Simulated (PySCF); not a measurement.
**Geometry relaxation of C₄H₁₂BS₂Si (charge −1)**

The run: geometry relaxation of C₄H₁₂BS₂Si, charge −1, SMILES C[B-]1(C)S[Si](C)(C)S1. Method and program: PBE0-D3(BJ)/def2-SVP geometry optimisation, gas phase (PySCF 2.14.0).

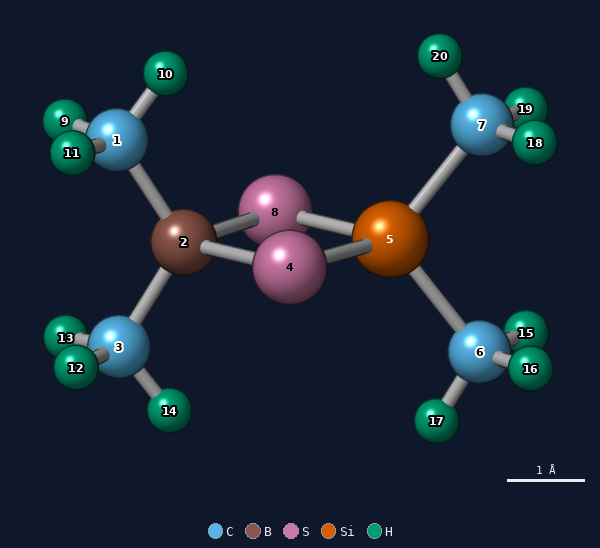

The starting structure (ball-and-stick view, seen at a tilt; atoms are numbered from 1 in the order of the input). Bond lengths as drawn: B–C 1.63 to 1.64 Å, B–S 2.01 to 2.05 Å, C–H 1.06 to 1.10 Å, C–Si 1.92 to 1.93 Å and S–Si 2.10 to 2.12 Å.

Input:
```
{"job": {"xc": "PBE0", "basis": "def2-SVP", "d3": "d3bj", "grid": 2, "kind": "geom", "shake": 0.01}, "charge": -1, "multiplicity": 1}
C     -0.361482    -2.706571     0.123216
B     -0.616062    -1.232162    -0.542609
C     -1.573936    -1.183311    -1.856112
S      1.203726    -0.396502    -0.974284
Si     0.509747     1.004096     0.453454
C      0.322573     2.794010    -0.216944
C      1.668004     1.178923     1.984989
S     -1.309487     0.040533     0.846883
H     -1.330653    -3.118210     0.450691
H      0.257732    -2.640340     1.009155
H      0.076753    -3.369056    -0.580889
H     -1.133120    -1.788679    -2.645487
H     -2.580681    -1.550853    -1.637196
H     -1.688428    -0.166277    -2.229021
H     -0.068945     3.437095     0.555287
H      1.290101     3.189341    -0.523714
H     -0.345086     2.838276    -1.066605
H      2.602654     1.613374     1.694784
H      1.206470     1.830714     2.724545
H      1.824259     0.230313     2.462975
```

The first line tells a small driver script what to run in PySCF; the rest is the geometry in Å.

Command:
```bash
OMP_NUM_THREADS=1 python <driver script> task.json out
```

Output:
```
step   0  E = -1269.49999943  max force = 0.030970
step   1  E = -1269.50581232  max force = 0.002243
step   2  E = -1269.50590106  max force = 0.001013
step   3  E = -1269.50592504  max force = 0.000424
step   4  E = -1269.50593027  max force = 0.000234
optimisation converged
```

Trajectory as extended XYZ (Å, eV, eV/Å), 5 frames, from step=0 to step=4:
```
20
Properties=species:S:1:pos:R:3:forces:R:3 step=0 energy=-34544.85454
C    -0.3615   -2.7066    0.1232   -1.2882   1.5926   0.3114
B    -0.6161   -1.2322   -0.5426    0.1934  -0.2293   0.0151
C    -1.5739   -1.1833   -1.8561    0.4684   0.0715   0.7857
S     1.2037   -0.3965   -0.9743   -0.0774   0.0751  -0.0129
Si    0.5098    1.0041    0.4535    0.4555   0.1851  -0.0056
C     0.3226    2.7940   -0.2169    0.3759  -0.9087   0.2042
C     1.6680    1.1789    1.9850   -1.3400   0.1762  -0.6728
S    -1.3095    0.0405    0.8469   -0.3737   0.0161   0.2679
H    -1.3307   -3.1182    0.4507   -0.1180  -0.1749  -0.0395
H     0.2577   -2.6403    1.0092    0.4866   0.0362   0.4366
H     0.0767   -3.3691   -0.5809    0.6740  -1.0530  -0.9872
H    -1.1331   -1.7887   -2.6455    0.1059  -0.3581  -0.5024
H    -2.5807   -1.5509   -1.6372   -0.3268  -0.2698   0.0862
H    -1.6884   -0.1663   -2.2290    0.0407   0.4127  -0.1692
H    -0.0689    3.4371    0.5553   -0.3398   0.5289   0.6539
H     1.2901    3.1893   -0.5237    0.4606   0.1438  -0.1328
H    -0.3451    2.8383   -1.0666   -0.4180  -0.1116  -0.5105
H     2.6027    1.6134    1.6948    1.0607   0.3796  -0.2971
H     1.2065    1.8307    2.7245   -0.2526   0.3982   0.3174
H     1.8243    0.2303    2.4630    0.2128  -0.9106   0.2516
20
Properties=species:S:1:pos:R:3:forces:R:3 step=1 energy=-34545.01271
C    -0.4102   -2.6211    0.0891    0.0947  -0.1109   0.1076
B    -0.6063   -1.1669   -0.5604   -0.0706   0.0620   0.0118
C    -1.5385   -1.1259   -1.8697   -0.0653   0.0310  -0.1080
S     1.1995   -0.3485   -0.9868    0.0122   0.0099   0.0273
Si    0.5028    1.0177    0.4606    0.0302   0.1154   0.0246
C     0.3493    2.7955   -0.1850   -0.0348   0.0724  -0.0337
C     1.6197    1.1622    1.9863    0.0734  -0.0334   0.0560
S    -1.3537    0.1026    0.8513    0.0162  -0.0391  -0.0465
H    -1.3798   -3.0523    0.4002   -0.0319  -0.0042  -0.0079
H     0.2378   -2.5914    0.9817   -0.0137  -0.0136  -0.0345
H     0.0474   -3.3248   -0.6327   -0.0016   0.0135   0.0008
H    -1.1125   -1.7517   -2.6789   -0.0228   0.0161   0.0396
H    -2.5549   -1.5100   -1.6533    0.0449  -0.0025   0.0046
H    -1.6512   -0.1036   -2.2680    0.0059  -0.0189   0.0024
H    -0.0628    3.4628    0.5930   -0.0018  -0.0358  -0.0111
H     1.3318    3.1953   -0.4912    0.0003  -0.0292   0.0016
H    -0.3237    2.8275   -1.0564    0.0259  -0.0292   0.0262
H     2.6031    1.5867    1.7156   -0.0239  -0.0312  -0.0047
H     1.1635    1.8185    2.7470   -0.0297   0.0102  -0.0096
H     1.7806    0.1723    2.4416   -0.0076   0.0176  -0.0465
20
Properties=species:S:1:pos:R:3:forces:R:3 step=2 energy=-34545.01513
C    -0.4064   -2.6248    0.0926    0.0147  -0.0019   0.0084
B    -0.6074   -1.1653   -0.5596   -0.0426   0.0003   0.0243
C    -1.5410   -1.1233   -1.8720    0.0017   0.0063  -0.0141
S     1.2003   -0.3431   -0.9817    0.0039  -0.0096   0.0057
Si    0.5032    1.0256    0.4629    0.0179   0.0521   0.0093
C     0.3491    2.8006   -0.1880   -0.0089   0.0315  -0.0032
C     1.6197    1.1605    1.9899    0.0189   0.0016   0.0264
S    -1.3535    0.1057    0.8480    0.0098  -0.0271  -0.0275
H    -1.3769   -3.0581    0.4006   -0.0046   0.0018  -0.0094
H     0.2412   -2.5972    0.9843   -0.0016   0.0051  -0.0083
H     0.0529   -3.3251   -0.6311   -0.0022   0.0056  -0.0045
H    -1.1159   -1.7500   -2.6793   -0.0031  -0.0053   0.0050
H    -2.5548   -1.5096   -1.6531    0.0051  -0.0054   0.0073
H    -1.6548   -0.1021   -2.2713    0.0064  -0.0035   0.0074
H    -0.0676    3.4676    0.5868   -0.0037  -0.0073  -0.0044
H     1.3329    3.1975   -0.4927    0.0003  -0.0115   0.0029
H    -0.3203    2.8241   -1.0610    0.0058  -0.0184   0.0019
H     2.6046    1.5802    1.7210   -0.0043  -0.0092  -0.0028
H     1.1619    1.8151    2.7517   -0.0038  -0.0022  -0.0045
H     1.7748    0.1666    2.4359   -0.0096  -0.0030  -0.0198
20
Properties=species:S:1:pos:R:3:forces:R:3 step=3 energy=-34545.01578
C    -0.4038   -2.6231    0.0930   -0.0088   0.0109  -0.0161
B    -0.6082   -1.1633   -0.5586   -0.0129   0.0021   0.0218
C    -1.5411   -1.1243   -1.8716    0.0147  -0.0045   0.0064
S     1.2007   -0.3394   -0.9779    0.0035  -0.0067  -0.0057
Si    0.5033    1.0322    0.4645    0.0064   0.0052  -0.0024
C     0.3488    2.8053   -0.1902    0.0017   0.0005   0.0112
C     1.6183    1.1578    1.9933   -0.0083   0.0136   0.0003
S    -1.3538    0.1083    0.8443    0.0020  -0.0076  -0.0069
H    -1.3746   -3.0586    0.3979    0.0054  -0.0005  -0.0028
H     0.2434   -2.5949    0.9843    0.0021   0.0023   0.0060
H     0.0573   -3.3198   -0.6328   -0.0004  -0.0003  -0.0015
H    -1.1163   -1.7532   -2.6767    0.0020  -0.0064  -0.0058
H    -2.5533   -1.5123   -1.6496   -0.0075  -0.0002   0.0023
H    -1.6555   -0.1040   -2.2719   -0.0004   0.0030  -0.0001
H    -0.0733    3.4731    0.5804   -0.0035   0.0052  -0.0032
H     1.3338    3.2002   -0.4926    0.0004   0.0019   0.0018
H    -0.3166    2.8199   -1.0660   -0.0012  -0.0058  -0.0074
H     2.6055    1.5725    1.7268    0.0043   0.0008   0.0008
H     1.1611    1.8097    2.7576    0.0071  -0.0053   0.0026
H     1.7663    0.1590    2.4297   -0.0064  -0.0085  -0.0014
20
Properties=species:S:1:pos:R:3:forces:R:3 step=4 energy=-34545.01592
C    -0.4022   -2.6210    0.0931   -0.0052   0.0067  -0.0120
B    -0.6085   -1.1617   -0.5579   -0.0015   0.0041   0.0118
C    -1.5403   -1.1258   -1.8716    0.0094  -0.0058   0.0055
S     1.2011   -0.3372   -0.9768    0.0014   0.0002  -0.0050
Si    0.5031    1.0354    0.4648    0.0014  -0.0077  -0.0045
C     0.3485    2.8081   -0.1910    0.0018  -0.0084   0.0084
C     1.6164    1.1557    1.9952   -0.0087   0.0078  -0.0081
S    -1.3546    0.1103    0.8418   -0.0010   0.0006   0.0009
H    -1.3724   -3.0587    0.3964    0.0024  -0.0017   0.0009
H     0.2444   -2.5922    0.9849    0.0003  -0.0006   0.0048
H     0.0605   -3.3160   -0.6333    0.0011  -0.0010   0.0008
H    -1.1154   -1.7567   -2.6753    0.0009  -0.0017  -0.0028
H    -2.5523   -1.5139   -1.6482   -0.0044   0.0024  -0.0010
H    -1.6552   -0.1062   -2.2737   -0.0013   0.0018  -0.0025
H    -0.0778    3.4769    0.5763   -0.0029   0.0039  -0.0027
H     1.3340    3.2033   -0.4909    0.0002   0.0048   0.0011
H    -0.3136    2.8180   -1.0694    0.0004   0.0005  -0.0052
H     2.6056    1.5673    1.7311    0.0031   0.0005   0.0022
H     1.1611    1.8056    2.7621    0.0047  -0.0025   0.0041
H     1.7594    0.1537    2.4261   -0.0022  -0.0038   0.0033
```

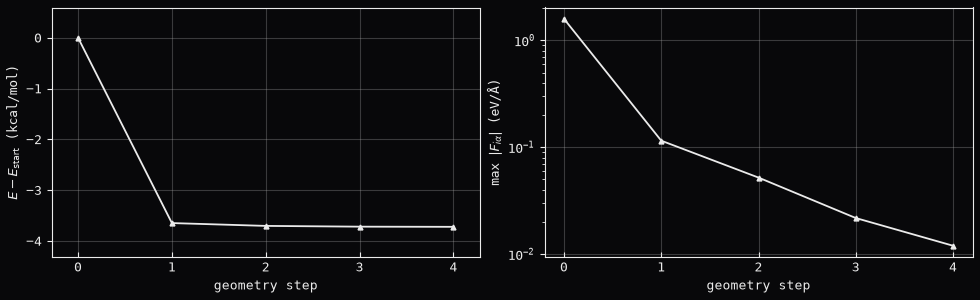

Progress of the relaxation, step by step (steps are counted from 0).

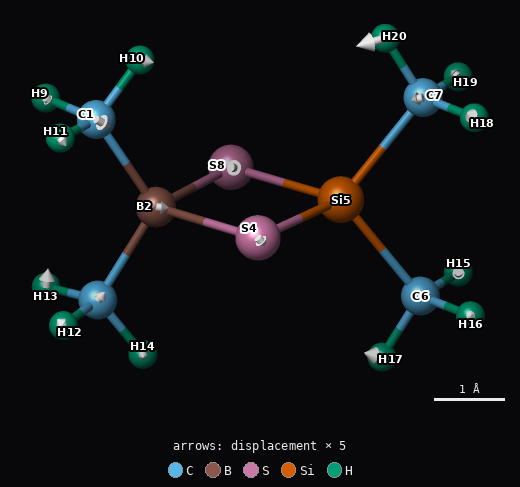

The starting structure with the displacements as white arrows, magnified 5 times (ball-and-stick view, seen at a tilt). The two geometries are laid on each other by the best rigid fit. The atom that moves furthest after the best rigid fit is H20 (0.092 Å). Largest moves by element: H 0.092 Å, C 0.057 Å, S 0.052 Å, B 0.039 Å, Si 0.014 Å. Distances before and after: C1–H11 1.061 → 1.107 Å, C7–H18 1.071 → 1.103 Å, Si5–C7 1.928 → 1.896 Å, C1–B2 1.638 → 1.611 Å. Among the angles that change: H10–C1–H11 110.2° → 107.6°, Si5–C6–H17 111.9° → 109.5°, H18–C7–H20 110.6° → 108.5°. Over 4 geometry steps the energy falls by 3.72 kcal/mol. Largest force component: 1.6 eV/Å at the start, 0.012 eV/Å at the end. (Atoms are counted from 1 in the order of the input.)

Results in brief:

| quantity | value |
| --- | --- |
| outcome | converged |
| total energy | −1269.505930 hartree |
| hardware | 1 CPU thread, shared host |
| wall time | 3.7 min |
| peak memory | 1.1 GiB |

Hardware: one thread of Intel Xeon Platinum 8259CL. The machine was shared with other jobs.
